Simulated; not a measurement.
**CH₆N₂OSSi: density, localisation and related maps**

The calculation's input:

```
crystal:
  periodic: [false, false, false]
  atoms:
    - { symbol: "N", position_ang: [0.7641, -1.3967, -1.3379] }
    - { symbol: C, position_ang: [-0.1019, -1.1748, -0.3758] }
    - { symbol: S, position_ang: [-0.6843, -2.6174, 0.4207] }
    - { symbol: "N", position_ang: [-0.5671, -0.0122, 0.0978] }
    - { symbol: Si, position_ang: [0.3611, 1.2562, 0.4537] }
    - { symbol: O, position_ang: [-0.6782, 2.4888, 0.8999] }
    - { symbol: H, position_ang: [0.9486, -0.4546, -1.7955] }
    - { symbol: H, position_ang: [0.0868, -3.43, -0.36] }
    - { symbol: H, position_ang: [-1.2455, -0.1976, 0.9314] }
    - { symbol: H, position_ang: [1.2214, 0.9026, 1.6363] }
    - { symbol: H, position_ang: [1.0913, 1.6695, -0.7179] }
    - { symbol: H, position_ang: [-1.1192, 2.9109, 0.1812] }
basis:
  gaussian: { orbitals: "6-31G*" }
hamiltonian:
  xc: blyp
relax:
  f_tol: 0.02
  max_steps: 50
output:
  orbitals: {}
```

Run with:

```sh
dft run input.yaml --threads 2 --pin off --max-ram 3072MiB --backend cpu --events-out ev --progress --plain --runs-dir out
```

The fields are those of the relaxed geometry.

These are results of RKS BLYP/6-31G* in the program, not measurements.

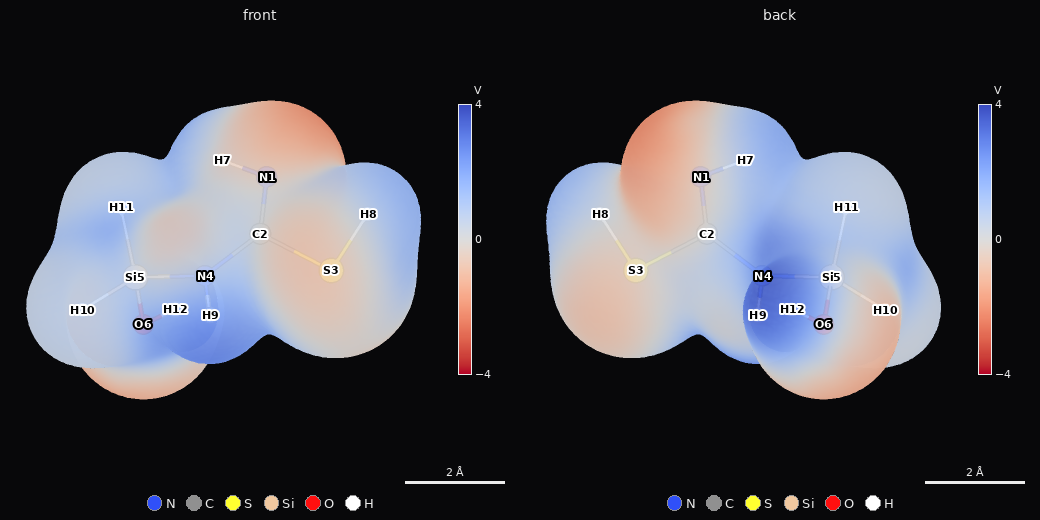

Figure 1. The electrostatic potential painted on the density surface at 0.004 e/bohr³, seen from the front and from behind; red is negative and blue positive.

**Describe the electrostatic potential map.**

The most negative region (about −2.0 V, or −46 kcal/mol for a unit charge) lies over N1, the most positive (about +3.4 V, or +78 kcal/mol for a unit charge) over H12. N1 is a likely acceptor of a hydrogen bond.

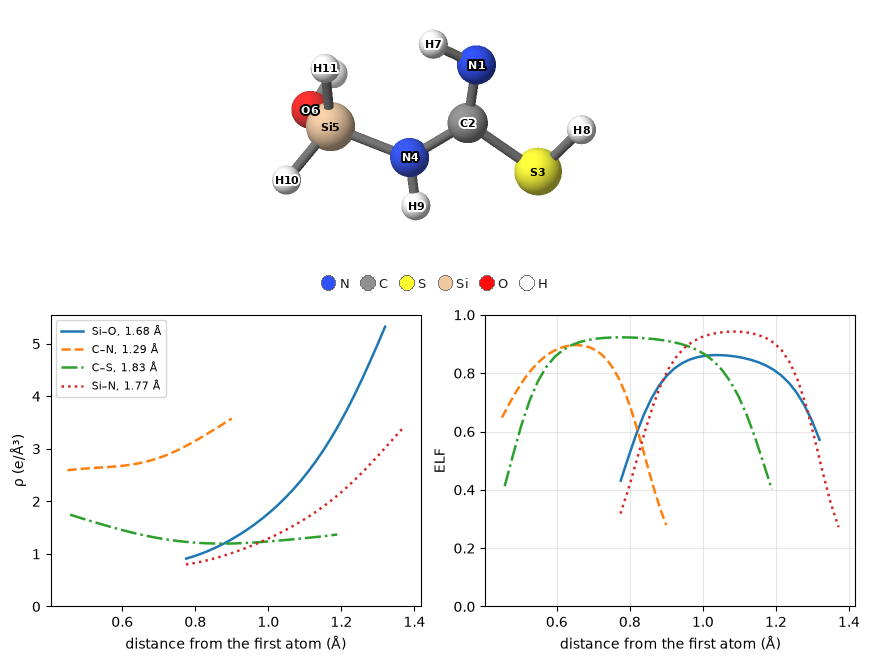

Figure 2. Electron density and ELF along straight lines between neighbouring atoms. The curves leave out the atomic cores. The structure is drawn too.

**Compare the contacts.**

Si–O (1.68 Å): ρ at the midpoint is about 1.1 e/Å³; the ELF peaks at about 0.85 between the atoms, as expected for a shared but strongly polarised pair.
C–N (1.29 Å): ρ at the midpoint is about 2.7 e/Å³; the ELF peaks at about 0.90 between the atoms; a covalent bond.
C–S (1.83 Å): ρ is about 1.2 e/Å³ halfway; the ELF peaks at about 0.90 between the atoms, as expected for a covalent bond.
Si–N (1.77 Å): ρ is about 0.98 e/Å³ halfway; the ELF peaks at about 0.95 between the atoms (a shared but strongly polarised pair).

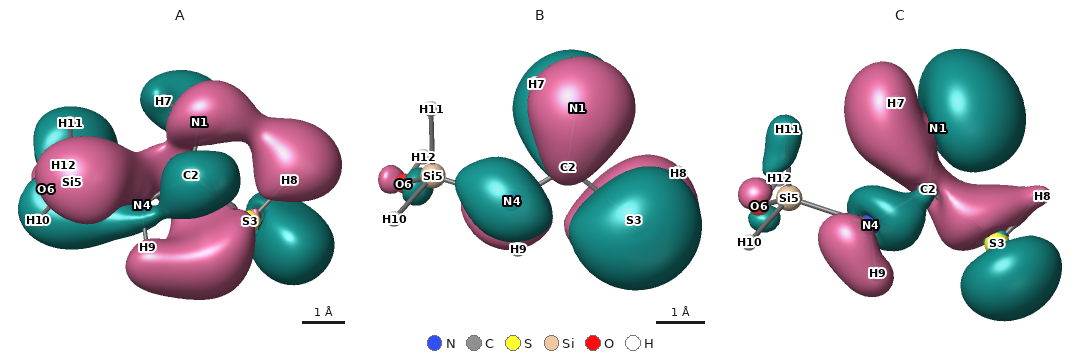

Figure 3. Three frontier orbitals at ±0.06 Å⁻³ᐟ² (teal and pink are the two phases), in no order.

**Order the three orbitals by energy and name them.**

C is the HOMO−1 (−6.03 eV). Its weight (Hirshfeld) is mainly on N1 (about 65 %), S3 (about 10 %), C2 (about 10 %) and H7 (about 5 %). B is the HOMO (−5.52 eV). By Hirshfeld shares it lies mainly on S3 (about 40 %), N1 (about 35 %), C2 (about 10 %) and N4 (about 10 %); largely a combination of lone pairs on S3, N1 and N4. A is the LUMO (−0.71 eV). By Hirshfeld shares it lies mainly on S3 (about 30 %), C2 (about 20 %), N1 (about 15 %), Si5 (about 10 %) and H8 (about 10 %).

**What is the HOMO–LUMO gap?**

4.81 eV between the orbital energies.

Run time: the BLYP/6-31G* relaxation behind this (12 atoms in its input) needed 59 s of wall time on 2 threads of Arm Neoverse V2, with a peak memory of 0.19 GiB. The host was shared, and the program was a development build.
